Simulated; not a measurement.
# BrH₂NSi (SMILES N=[SiH]Br): what the fields show

Input

```
crystal:
  periodic: [false, false, false]
  atoms:
    - {symbol: Br, position_ang: [-0.686513, -1.126088, 1.210688]}
    - {symbol: N, position_ang: [0.392416, 0.644787, -1.597166]}
    - {symbol: Si, position_ang: [0.545585, 0.217592, -0.076698]}
    - {symbol: H, position_ang: [1.663315, 0.744107, 0.713621]}
    - {symbol: H, position_ang: [-0.333004, 0.347722, -2.236346]}
basis:
  gaussian:
    orbitals: def2-TZVPD
hamiltonian:
  xc: pbe0
output:
  forces: true
  orbitals: {seedname: orbitals}
```

Command:

```sh
dft run input.yaml --threads 2 --pin off --max-ram 4350MiB --events-out events.jsonl --progress --plain --runs-dir runs
```

Geometry: B3LYP-D3(BJ)/6-311G**.

The calculation used isolated molecule in a Gaussian basis; Kohn-Sham density functional theory, functional PBE0.

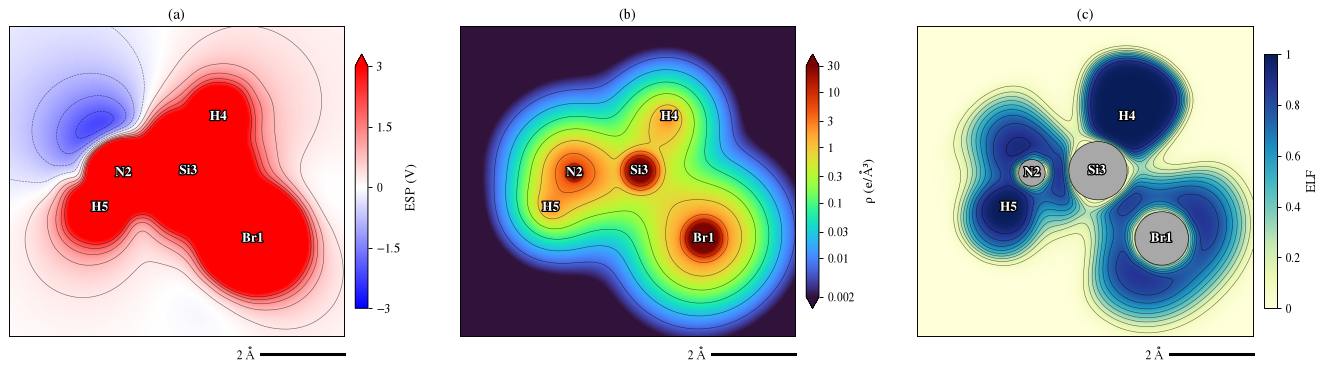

Figure 1. (a) electrostatic potential; (b) electron density; (c) electron localisation function on the molecular plane. Grey discs cover the atomic cores in the ELF map.

### What does the map show?

Atoms in the plane: Br, N, Si and H. Si–N (1.59 Å): ρ at the midpoint is about 1.4 e/Å³; the ELF peaks at about 0.85 between the atoms; a short, strongly polar bond. Si–Br (2.23 Å): ρ at the midpoint is about 0.76 e/Å³; the ELF peaks at about 0.85 between the atoms; a shared but strongly polarised pair. N–H (1.01 Å): ρ is about 2.9 e/Å³ halfway; the ELF climbs to about 1 towards the hydrogen, as it does in any bond to H: an ordinary covalent bond to hydrogen. Si–H (1.47 Å): ρ is about 0.85 e/Å³ halfway; the ELF climbs to about 1 towards the hydrogen. The ELF also peaks beside Br1 and N2, away from the bonds: lone-pair regions. In this plane, outside the dense part of the molecule, the potential is most negative (−2.2 V) near N2.

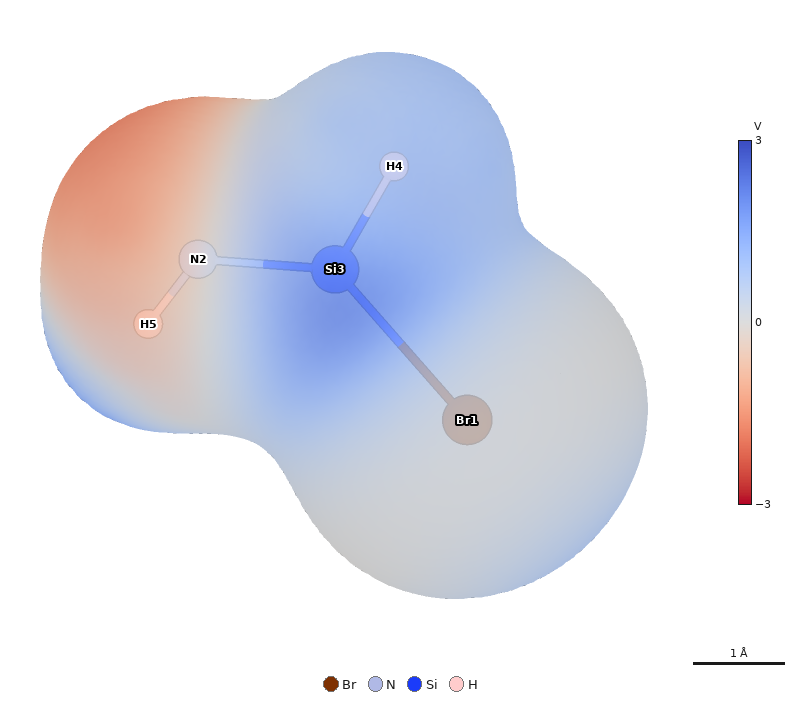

Figure 2. The electrostatic potential painted on the density surface at 0.002 e/bohr³, seen at a tilt; the colour scale runs from red (negative) to blue (positive).

### Which sites attract a positive test charge, and which a negative one?

A positive charge is drawn to the negative regions and a negative charge to the positive ones. The most negative region (about −1.7 V, or −39 kcal/mol for a unit charge) lies over N2, the most positive (about +2.0 V, or +46 kcal/mol for a unit charge) over Si3. Br1 shows a σ-hole: about +0.7 V, or +16 kcal/mol for a unit charge at the tip opposite its bond, against about +0.1 V on its flanks. N2 is a likely acceptor of a hydrogen bond.

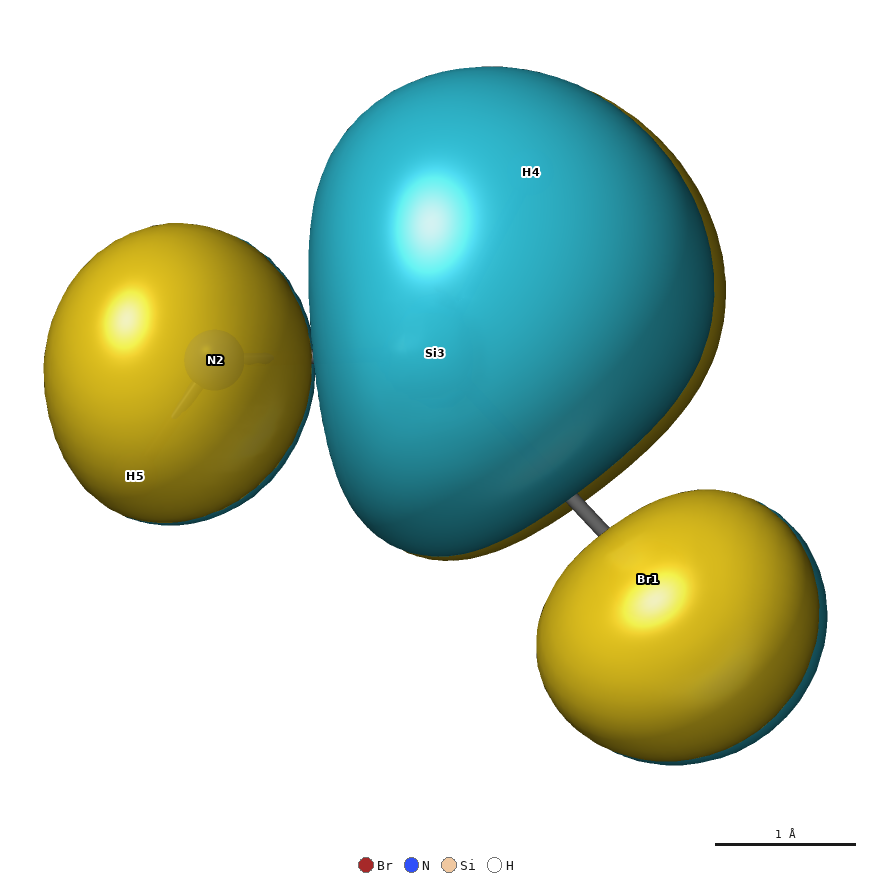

Figure 3. One frontier orbital at ±0.06 Å⁻³ᐟ² (yellow and cyan are the two phases), seen at a tilt.

### Which orbital is it: HOMO or LUMO?

The LUMO, at −1.73 eV. Its weight (Hirshfeld) is mainly on Si3 (about 60 %), N2 (about 20 %), Br1 (about 15 %) and H4 (about 5 %); it changes sign across the molecular plane (π type); π-antibonding (a node) across N2–Si3.

Cost: the run behind this (5 atoms in its input) took 5.4 s on 2 threads of Intel Xeon Platinum 8259CL (Skylake/Cascade Lake). The host was shared, and the program was a development build.
